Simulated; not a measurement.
CH$_{7}$NO$_{3}$Si

```xyz
13

N     0.5470   -2.1029   -0.8490
Si    0.1047   -1.0770    0.4909
C    -0.1426    0.8098    0.1075
O    -1.1846    0.9246   -0.8273
O     1.0523    1.3593   -0.3896
O    -0.4284    1.5527    1.2920
H     1.4772   -1.9508   -1.2509
H    -0.1364   -2.1782   -1.6091
H     1.1958   -1.1523    1.5198
H    -1.1994   -1.5789    1.0551
H    -1.1223    1.8329   -1.1969
H     1.2216    2.1487    0.1648
H    -1.3643    1.3774    1.5075
```

Method: RKS PBE-D4/def2-SVP.

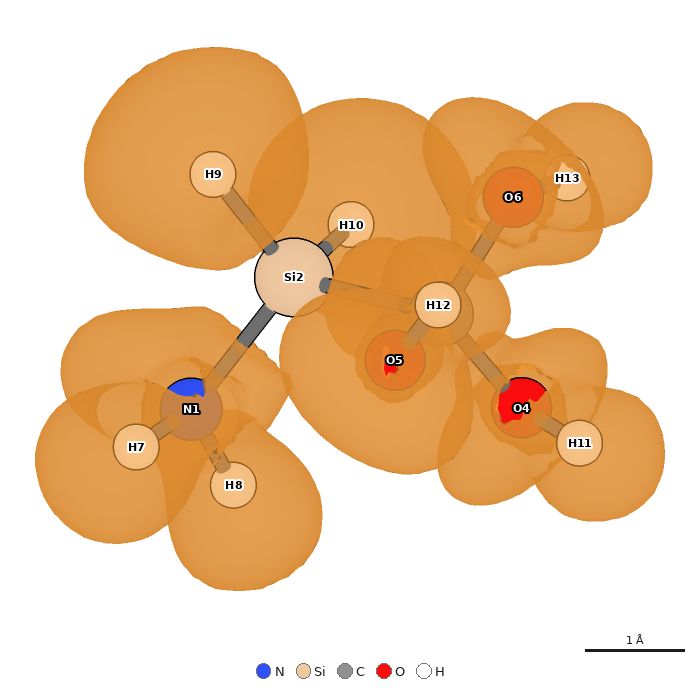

Figure 1. Isosurface of the ELF at 0.75 (orange), seen at a tilt. Only the valence region is drawn (cores and ρ < 0.01 e/Å³ removed).

Question: Identify the bonds, lone pairs and shells in this picture.

Answer: At this value the surface marks out one region between bonded C–Si atoms (shared pairs), two regions around hydrogen nuclei, one joined region spread over several atoms (H, N), in which their bonds and any lone pairs are merged and three joined regions spread over several atoms (H, O), in which their bonds and any lone pairs are merged.


C–O (1.40 Å): the ELF peaks at about 0.90 between the atoms, as expected for a polar covalent bond. Si–N (1.74 Å): the ELF peaks at about 0.90 between the atoms, as expected for a polar covalent bond.

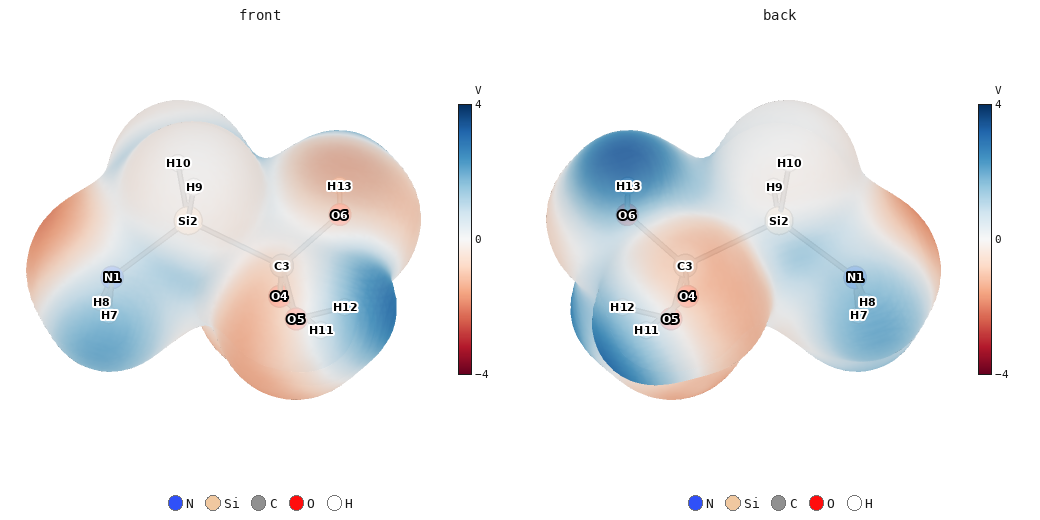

Figure 2. The molecular electrostatic potential painted on the density surface at 0.004 e/bohr³, seen from the front and from behind; red is negative and blue positive.

Question: Where is the surface potential most negative and most positive?

Answer: The most negative region (about −1.7 V) lies over N1, the most positive (about +3.0 V) over H13. N1 is a likely acceptor of a hydrogen bond.

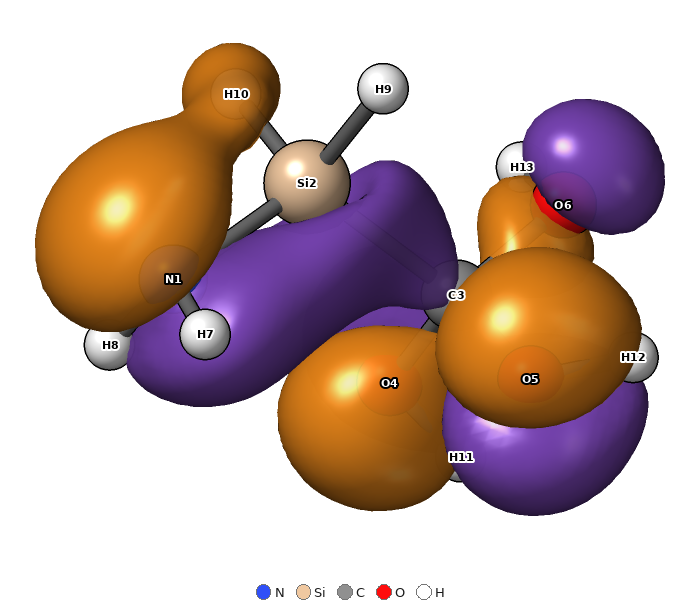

Figure 3. The HOMO−1 at ±0.08 Å⁻³ᐟ² (orange and purple are the two phases), seen at a tilt.

Question: Describe this orbital and give its energy.

Answer: By Hirshfeld shares it lies mainly on O4 (about 30 %), O5 (about 30 %), N1 (about 15 %), Si2 (about 5 %) and O6 (about 5 %); largely a combination of lone pairs on O4, O5, N1 and O6. Its energy is −6.34 eV.

The PBE-D4/def2-SVP relaxation behind this (13 atoms in its input) took 46 s (wall time) on 2 threads of Arm Neoverse V1, with a peak memory of 0.17 GiB. Launch command: `dft run input.yaml --threads 2 --pin off --max-ram 3072MiB --backend cpu --events-out ev --progress --plain --runs-dir out`. The host was shared with other jobs. The program was a development build.
